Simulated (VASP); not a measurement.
# CaO (Lime): what each functional gives, and what it costs

How does the gap of CaO (Lime) depend on the functional? The levels: LDA, PBE, r2SCAN, TB-mBJ, SCAN, HSE06, PBE-EpsX, r2SCAN0, r2SCANh and r2SCAN-EpsX. Left out of this account: 1 further run (bands with local mBJ: VASP's path bands are not those of the converged potential at this level). LASPH is on for some levels and off for others; the table marks which. The start is a cell from a database of measured crystal structures.

Calculated with VASP 6.6.1; LDA; plane waves and PAW (Ca_sv, O), in the first sound run; inputs show where later runs differ.

## 1. Starting point

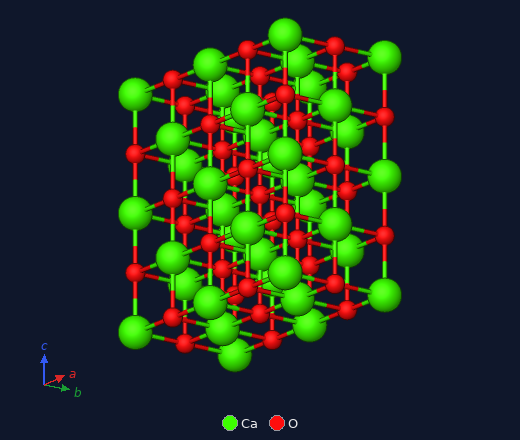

The starting structure, seen from a free direction (calcium green, oxygen red). 2×1×2 cells are drawn. This picture shows the conventional cell, with its axes. Some periodic images of atoms are drawn too.

## 2. Bands with LDA

The mesh alone shows little of the dispersion and can miss band extrema, so KPOINTS_OPT adds a path through the symmetry points after the self-consistent cycle. LDA, the lowest rung, knows the local density alone.

File INCAR:

```
SYSTEM = CaO
PREC = Accurate
ENCUT = 520
EDIFF = 1E-06
NELM = 100
ISMEAR = 0
SIGMA = 0.02
LREAL = .FALSE.
ALGO = Normal
GGA = CA
NBANDS = 20
LORBIT = 11
LWAVE = .FALSE.
LCHARG = .FALSE.
KPAR = 4
```

File POSCAR:

```
CaO
1.0
    0.0000000000      2.4065000000      2.4065000000
    2.4065000000      0.0000000000      2.4065000000
    2.4065000000      2.4065000000      0.0000000000
Ca O
1 1
Direct
    0.0000000000      0.0000000000      0.0000000000
    0.5000000000      0.5000000000      0.5000000000
```

File KPOINTS:

```
Automatic mesh
0
Gamma
5 5 5
0 0 0
```

File KPOINTS_OPT:

```
Line mode
16
Line-mode
Reciprocal
  0.00000000   0.00000000   0.00000000 GAMMA
  0.50000000   0.00000000   0.50000000 X

  0.50000000   0.00000000   0.50000000 X
  0.50000000   0.25000000   0.75000000 W

  0.50000000   0.25000000   0.75000000 W
  0.37500000   0.37500000   0.75000000 K

  0.37500000   0.37500000   0.75000000 K
  0.00000000   0.00000000   0.00000000 GAMMA

  0.00000000   0.00000000   0.00000000 GAMMA
  0.50000000   0.50000000   0.50000000 L

  0.50000000   0.50000000   0.50000000 L
  0.62500000   0.25000000   0.62500000 U

  0.62500000   0.25000000   0.62500000 U
  0.50000000   0.25000000   0.75000000 W

  0.50000000   0.25000000   0.75000000 W
  0.50000000   0.50000000   0.50000000 L

  0.50000000   0.50000000   0.50000000 L
  0.37500000   0.37500000   0.75000000 K

  0.62500000   0.25000000   0.62500000 U
  0.50000000   0.00000000   0.50000000 X
```

Potentials, in the order of the species: Ca_sv and O (PBE family, release 64).

Launch:

```sh
$ mpirun -np 4 vasp_std
```

Numbers of over 12 decimals in the logs are rounded to 6 here.

Log:

```text
[banner, memory and clock lines left out]
running    4 mpi-ranks, on    1 nodes
 distrk:  each k-point on    1 cores,    4 groups
 distr:  one band on    1 cores,    1 groups

 POSCAR found type information on POSCAR CaO
 POSCAR found :  2 types and       2 ions
|                                                                             |
|               ----> ADVICE to this user running VASP <----                  |
|                                                                             |
|     You enforced a specific xc type in the INCAR file but a different       |
|     [... a line on the potential file left out ...]
|     I HOPE YOU KNOW WHAT YOU ARE DOING!                                     |
|                                                                             |

 LDA part: xc-table for (Slater(with rela. corr.)+CA(PZ))
 , standard interpolation
 POSCAR, INCAR and KPOINTS ok, starting setup
 FFT: planning ... GRIDC
 FFT: planning ... GRID_SOFT
 FFT: planning ... GRID
 WAVECAR not read
 entering main loop
       N       E                     dE             d eps       ncg     rms          rms(c)
DAV:   1     0.123060739564E+03    0.12306E+03   -0.77538E+03   408   0.814E+02
DAV:   2    -0.106491567837E+02   -0.13371E+03   -0.12305E+03   448   0.243E+02
DAV:   3    -0.157361895243E+02   -0.50870E+01   -0.50333E+01   536   0.463E+01
DAV:   4    -0.158365060118E+02   -0.10032E+00   -0.10025E+00   480   0.551E+00
DAV:   5    -0.158378762895E+02   -0.13703E-02   -0.13703E-02   516   0.572E-01    0.809E+00
DAV:   6    -0.144173130293E+02    0.14206E+01   -0.24500E+00   432   0.157E+01    0.366E+00
DAV:   7    -0.143075666604E+02    0.10975E+00   -0.29742E-01   472   0.466E+00    0.181E+00
DAV:   8    -0.142759963682E+02    0.31570E-01   -0.10798E-01   532   0.247E+00    0.485E-01
DAV:   9    -0.142741631229E+02    0.18332E-02   -0.58410E-03   452   0.507E-01    0.114E-01
DAV:  10    -0.142743610367E+02   -0.19791E-03   -0.54565E-04   496   0.241E-01    0.104E-01
DAV:  11    -0.142742683339E+02    0.92703E-04   -0.92305E-05   488   0.971E-02    0.231E-02
DAV:  12    -0.142742633056E+02    0.50284E-05   -0.20436E-05   536   0.425E-02    0.554E-03
DAV:  13    -0.142742631159E+02    0.18964E-06   -0.14837E-06   424   0.932E-03
   1 F= -.14274263E+02 E0= -.14274263E+02  d E =-.178581E-35
 Start KPOINTS_OPT (optional k-point list driver)
k-point batch [1-10\160]
       N       E                     dE             ncg
DAV:   1    -0.448813459219E+03   -0.19254E+04      408
DAV:   2    -0.180696282017E+04   -0.13581E+04      420
DAV:   3    -0.185261809527E+04   -0.45655E+02      508
DAV:   4    -0.185359632987E+04   -0.97823E+00      540
DAV:   5    -0.185361052743E+04   -0.14198E-01      480
DAV:   6    -0.185361096559E+04   -0.43816E-03      500
DAV:   7    -0.185361098131E+04   -0.15717E-04      408
DAV:   8    -0.185361098186E+04   -0.54755E-06      340
[...]
k-point batch [151-160\160]
       N       E                     dE             ncg
DAV:   1    -0.523403053344E+03   -0.77728E+04      400
DAV:   2    -0.184112103005E+04   -0.13177E+04      444
DAV:   3    -0.188479915787E+04   -0.43678E+02      528
DAV:   4    -0.188558312199E+04   -0.78396E+00      464
DAV:   5    -0.188559434487E+04   -0.11223E-01      524
DAV:   6    -0.188559455703E+04   -0.21216E-03      452
DAV:   7    -0.188559456154E+04   -0.45066E-05      536
DAV:   8    -0.188559456162E+04   -0.79774E-07      312
```

Wall time 13 s (4 MPI ranks of Intel Xeon Platinum 8488C (Sapphire Rapids), shared host); peak memory 0.56 GiB; 42 s of CPU time.

The logs omit lines about the potential files and the build; timing stands in the text.

Parts of OUTCAR (step 2):

```text
ion  position               nearest neighbor table
   1  0.000  0.000  0.000-   2 2.41   2 2.41   2 2.41   2 2.41   2 2.41   2 2.41
   2  0.500  0.500  0.500-   1 2.41   1 2.41   1 2.41   1 2.41   1 2.41   1 2.41

  LATTYP: Found a face centered cubic cell.
 ALAT       =     4.8130000000

 Subroutine GETGRP returns: Found 48 space group operations
 (whereof 48 operations were pure point group operations)

The static configuration has the point symmetry O_h .

 Found     10 irreducible k-points:

   k-points           NKPTS =     10   k-points in BZ     NKDIM =     10   number of bands    NBANDS=     20

   dimension x,y,z NGX =    28 NGY =   28 NGZ =   28
   dimension x,y,z NGXF=    56 NGYF=   56 NGZF=   56

   ENCUT  =  520.0 eV  38.22 Ry    6.18 a.u.   6.33  6.33  6.33*2*pi/ulx,y,z

   NELECT =      16.0000    total number of electrons

 k-points in reciprocal lattice and weights: Automatic mesh
   0.00000000  0.00000000  0.00000000       0.008
   0.20000000  0.00000000  0.00000000       0.064
   0.40000000  0.00000000  0.00000000       0.064
   0.20000000  0.20000000  0.00000000       0.048
   0.40000000  0.20000000  0.00000000       0.192
  -0.40000000  0.20000000  0.00000000       0.192
  -0.20000000  0.20000000  0.00000000       0.096
   0.40000000  0.40000000  0.00000000       0.048
  -0.40000000  0.40000000  0.00000000       0.096
  -0.40000000  0.40000000  0.20000000       0.192

 average (electrostatic) potential at core
       1 -43.7948       2 -70.2219

 E-fermi :   2.0948

 k-point     1 :       0.0000    0.0000    0.0000
  band No.  band energies     occupation
    ...
      4     -16.2102      2.00000
      5     -13.2705      2.00000
      6       1.9227      2.00000
      7       1.9227      2.00000
      8       1.9227      2.00000
      9       6.4599      0.00000
     10       8.0122      0.00000
     11       8.0122      0.00000
     12       8.0122      0.00000
     13       9.5617      0.00000
    ...

 k-point     2 :       0.2000    0.0000    0.0000
  band No.  band energies     occupation
    ...
      4     -16.2299      2.00000
      5     -12.7694      2.00000
      6       0.7614      2.00000
      7       1.4398      2.00000
      8       1.4398      2.00000
      9       7.8564      0.00000
     10       8.1051      0.00000
     11       8.6683      0.00000
     12       8.6683      0.00000
     13      10.4363      0.00000
    ...

 k-point     3 :       0.4000    0.0000    0.0000
  band No.  band energies     occupation
    ...
      4     -16.2613      2.00000
      5     -12.1321      2.00000
      6      -0.5786      2.00000
      7       0.7967      2.00000
      8       0.7967      2.00000
      9       8.6071      0.00000
     10       9.9401      0.00000
     11       9.9401      0.00000
     12       9.9555      0.00000
     13      11.9713      0.00000
    ...

  Total       -1.1651317     -1.1651317     -1.1651317     -0.0000000     -0.0000000      0.0000000
  in kB      -66.9727329    -66.9727329    -66.9727329     -0.0000000     -0.0000000      0.0000000
  external PRESSURE =     -66.9727329 kB  Pullay stress =       0.0000000 kB

  energy-cutoff  :      520.00
  volume of cell :       27.87
      direct lattice vectors                 reciprocal lattice vectors
     0.000000000  2.406500000  2.406500000    -0.207770621  0.207770621  0.207770621
     2.406500000  0.000000000  2.406500000     0.207770621 -0.207770621  0.207770621
     2.406500000  2.406500000  0.000000000     0.207770621  0.207770621 -0.207770621

 POSITION                                       TOTAL-FORCE (eV/Angst)
 -----------------------------------------------------------------------------------
      0.00000      0.00000      0.00000         0.000000      0.000000      0.000000
      2.40650      2.40650      2.40650        -0.000000     -0.000000     -0.000000
 -----------------------------------------------------------------------------------
    total drift:                                0.000000      0.000000      0.000000

  FREE ENERGIE OF THE ION-ELECTRON SYSTEM (eV)
  ---------------------------------------------------
  free  energy   TOTEN  =       -14.2742631159 eV

  energy  without entropy=      -14.2742631159  energy(sigma->0) =      -14.27426312

 total charge
# of ion       s       p       d       tot
------------------------------------------
    1        2.040   5.872   0.307   8.219
    2        1.537   3.420   0.000   4.957
--------------------------------------------------
tot          3.577   9.292   0.307  13.176

[... 3 further parts left out ...]
```

The PAW data sets were made with PBE, though LDA sets exist; this is a small mismatch. At this level the cell is under a tension of 6.7 GPa, so at these settings it is away from equilibrium.

Numbers from this step:

```
SCF cycles                        : 13
electrons                         : 16
bands                             : 20
irreducible k-points              : 10
symmetry operations               : 48
free energy (TOTEN)               : -14.27 eV
Fermi energy                      : 2.095 eV
pressure                          : -6.697 GPa
metallic                          : no
least gap on mesh and path        : 3.456 eV
least direct gap on mesh and path : 3.834 eV
valence top at k                  : 0, 0, 0
conduction bottom at k            : 0.5, 0, 0.5
least direct gap at k             : 0.5, 0, 0.5
```

Electronic bands along the path, in eV, zero at the valence-band top; v1 is the highest filled band, c1 the lowest empty one:

```
    point     v3     v2     v1    c1    c2    c3    c4
        Γ   0.00   0.00   0.00  4.54  6.09  6.09  6.09
        X  -1.32  -0.38  -0.38  3.46  7.98  8.84  9.49
        W  -1.31  -1.08  -1.08  6.17  6.17  8.33  9.50
        K  -1.37  -1.23  -0.80  4.98  7.88  8.51  8.99
        Γ   0.00   0.00   0.00  4.54  6.09  6.09  6.09
        L  -2.70  -1.22  -1.22  6.93  8.27  8.27  8.28
        U  -1.37  -1.23  -0.80  4.98  7.88  8.51  8.99
        W  -1.31  -1.08  -1.08  6.17  6.17  8.33  9.50
        L  -2.70  -1.22  -1.22  6.93  8.27  8.27  8.28
        K  -1.37  -1.23  -0.80  4.98  7.88  8.51  8.99
jump to U  -1.37  -1.23  -0.80  4.98  7.88  8.51  8.99
        X  -1.32  -0.38  -0.38  3.46  7.98  8.84  9.49
```

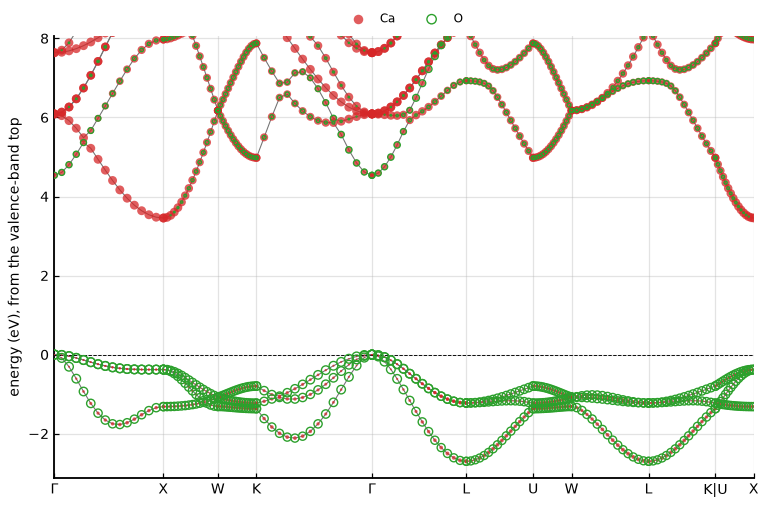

Electronic bands along the path; dots are coloured as in the legend, and their area grows with the weight.

The gap is 3.46 eV, indirect, from Γ to X.

## 3. Bands with PBE

This step: PBE; plane waves and PAW (Ca_sv, O) (VASP 6.6.1).

PBE, the usual starting point, adds the gradient of the density.

Changes to INCAR since step 2:

```diff
@@ -9,3 +9,3 @@
 ALGO = Normal
-GGA = CA
+GGA = PE
 NBANDS = 20
```

POSCAR is that of step 2.

KPOINTS is that of step 2.

KPOINTS_OPT is that of step 2.

Launch:

```sh
$ mpirun -np 4 vasp_std
```

Log:

```text
[banner, memory and clock lines left out]
running    4 mpi-ranks, on    1 nodes
 distrk:  each k-point on    1 cores,    4 groups
 distr:  one band on    1 cores,    1 groups

 POSCAR found type information on POSCAR CaO
 POSCAR found :  2 types and       2 ions
 LDA part: xc-table for (Slater+PW92), standard interpolation
 POSCAR, INCAR and KPOINTS ok, starting setup
 FFT: planning ... GRIDC
 FFT: planning ... GRID_SOFT
 FFT: planning ... GRID
 WAVECAR not read
 entering main loop
       N       E                     dE             d eps       ncg     rms          rms(c)
DAV:   1     0.125831910566E+03    0.12583E+03   -0.77832E+03   408   0.815E+02
DAV:   2    -0.923434370752E+01   -0.13507E+03   -0.12438E+03   448   0.244E+02
DAV:   3    -0.144082453730E+02   -0.51739E+01   -0.51219E+01   528   0.468E+01
DAV:   4    -0.145126423642E+02   -0.10440E+00   -0.10430E+00   500   0.561E+00
DAV:   5    -0.145140476975E+02   -0.14053E-02   -0.14053E-02   504   0.588E-01    0.856E+00
DAV:   6    -0.128843768732E+02    0.16297E+01   -0.29795E+00   456   0.165E+01    0.360E+00
DAV:   7    -0.128051191747E+02    0.79258E-01   -0.29483E-01   460   0.463E+00    0.183E+00
DAV:   8    -0.128038594374E+02    0.12597E-02   -0.91901E-02   520   0.247E+00    0.555E-01
DAV:   9    -0.128012714505E+02    0.25880E-02   -0.46983E-03   448   0.494E-01    0.120E-01
DAV:  10    -0.128019129784E+02   -0.64153E-03   -0.63694E-04   460   0.187E-01    0.572E-02
DAV:  11    -0.128018858697E+02    0.27109E-04   -0.34705E-05   516   0.662E-02    0.715E-03
DAV:  12    -0.128018861343E+02   -0.26460E-06   -0.77903E-06   472   0.197E-02
   1 F= -.12801886E+02 E0= -.12801886E+02  d E =-.302673E-54
 Start KPOINTS_OPT (optional k-point list driver)
k-point batch [1-10\160]
       N       E                     dE             ncg
DAV:   1    -0.404793575504E+03   -0.18814E+04      408
DAV:   2    -0.177620620434E+04   -0.13714E+04      420
DAV:   3    -0.182237478658E+04   -0.46169E+02      508
DAV:   4    -0.182340514989E+04   -0.10304E+01      548
DAV:   5    -0.182341461010E+04   -0.94602E-02      484
DAV:   6    -0.182341488721E+04   -0.27711E-03      504
DAV:   7    -0.182341489724E+04   -0.10033E-04      380
DAV:   8    -0.182341489761E+04   -0.36797E-06      328
[...]
k-point batch [151-160\160]
       N       E                     dE             ncg
DAV:   1    -0.478584499030E+03   -0.77280E+04      400
DAV:   2    -0.180979263829E+04   -0.13312E+04      444
DAV:   3    -0.185394042958E+04   -0.44148E+02      528
DAV:   4    -0.185475084173E+04   -0.81041E+00      460
DAV:   5    -0.185476243887E+04   -0.11597E-01      520
DAV:   6    -0.185476265897E+04   -0.22010E-03      452
DAV:   7    -0.185476266371E+04   -0.47422E-05      536
DAV:   8    -0.185476266380E+04   -0.84386E-07      308
```

Elapsed: 13 s, on 4 MPI ranks; peak memory 0.58 GiB; 46 s of CPU time.

Parts of OUTCAR (step 3):

```text
The static configuration has the point symmetry O_h .

 Found     10 irreducible k-points:

   NELECT =      16.0000    total number of electrons

 E-fermi :   2.5450

 k-point     1 :       0.0000    0.0000    0.0000
  band No.  band energies     occupation
    ...
      4     -16.0947      2.00000
      5     -13.1960      2.00000
      6       2.3284      2.00000
      7       2.3284      2.00000
      8       2.3284      2.00000
      9       7.0067      0.00000
     10       8.5411      0.00000
     11       8.5411      0.00000
     12       8.5411      0.00000
     13      10.0392      0.00000
    ...

 k-point     2 :       0.2000    0.0000    0.0000
  band No.  band energies     occupation
    ...
      4     -16.1132      2.00000
      5     -12.7181      2.00000
      6       1.2000      2.00000
      7       1.8586      2.00000
      8       1.8586      2.00000
      9       8.4063      0.00000
     10       8.6336      0.00000
     11       9.1810      0.00000
     12       9.1810      0.00000
     13      10.8963      0.00000
    ...

  Total        0.3084866      0.3084866      0.3084866     -0.0000000      0.0000000      0.0000000
  in kB       17.7320633     17.7320633     17.7320633     -0.0000000      0.0000000      0.0000000
  external PRESSURE =      17.7320633 kB  Pullay stress =       0.0000000 kB

 POSITION                                       TOTAL-FORCE (eV/Angst)
 -----------------------------------------------------------------------------------
      0.00000      0.00000      0.00000        -0.000000     -0.000000     -0.000000
      2.40650      2.40650      2.40650         0.000000      0.000000      0.000000
 -----------------------------------------------------------------------------------
    total drift:                                0.000000      0.000000      0.000000

  FREE ENERGIE OF THE ION-ELECTRON SYSTEM (eV)
  ---------------------------------------------------
  free  energy   TOTEN  =       -12.8018861343 eV

  energy  without entropy=      -12.8018861343  energy(sigma->0) =      -12.80188613

 total charge
# of ion       s       p       d       tot
------------------------------------------
    1        2.040   5.881   0.299   8.220
    2        1.550   3.451   0.000   5.001
--------------------------------------------------
tot          3.590   9.332   0.299  13.221

[... 8 parts as in an earlier step ...]

[... 5 further parts left out ...]
```

This step gave:

| Quantity | Value |
| --- | --- |
| SCF cycles | 12 |
| free energy (TOTEN) | -12.80 eV |
| Fermi energy | 2.545 eV |
| pressure | 1.773 GPa |
| least gap on mesh and path | 3.634 eV |
| least direct gap on mesh and path | 4.010 eV |

Electronic bands along the path, in eV, zero at the valence-band top; v1 is the highest filled band, c1 the lowest empty one:

```
    point     v3     v2     v1    c1    c2    c3    c4
        Γ   0.00   0.00   0.00  4.68  6.21  6.21  6.21
        X  -1.30  -0.38  -0.38  3.63  8.01  8.87  9.50
        W  -1.28  -1.06  -1.06  6.30  6.30  8.36  9.51
        K  -1.33  -1.21  -0.78  5.12  7.97  8.53  9.02
        Γ   0.00   0.00   0.00  4.68  6.21  6.21  6.21
        L  -2.63  -1.20  -1.20  7.03  8.33  8.33  8.47
        U  -1.33  -1.21  -0.78  5.12  7.97  8.53  9.02
        W  -1.28  -1.06  -1.06  6.30  6.30  8.36  9.51
        L  -2.63  -1.20  -1.20  7.03  8.33  8.33  8.47
        K  -1.33  -1.21  -0.78  5.12  7.97  8.53  9.02
jump to U  -1.33  -1.21  -0.78  5.12  7.97  8.53  9.02
        X  -1.30  -0.38  -0.38  3.63  8.01  8.87  9.50
```

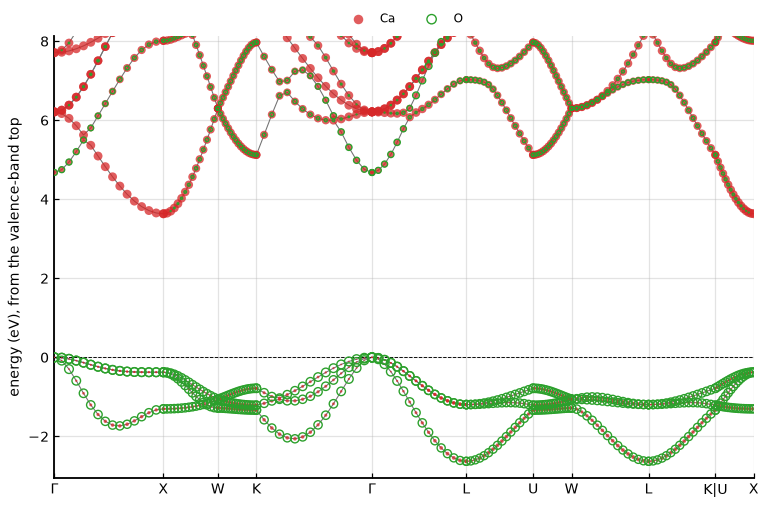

Electronic bands along the path; dots are coloured as in the legend, and their area grows with the weight.

The gap is 3.63 eV, indirect, from Γ to X. Against LDA that is +0.18 eV; the cost is about the same.

[end of part 1 of 5]

[Lines on the potential files, build, host, timing and source positions are cut from VASP's logs without a mark.]

[Logs are printed without paths, hosts, clocks, repeated set-up lines and the standing remarks that a program may print on its own settings, such as how far it seeks lower states.]

[Hosts, paths, dates, database ids (printed as entryN), source tags and the programs' standing remarks are cut or masked in the printed files.]

[A measured line is paired with the nearest computed mode of its activity, which favours agreement.]

[In band tables of VASP the shares of atoms and orbitals are scaled to a sum of 1 inside the atoms' spheres.]
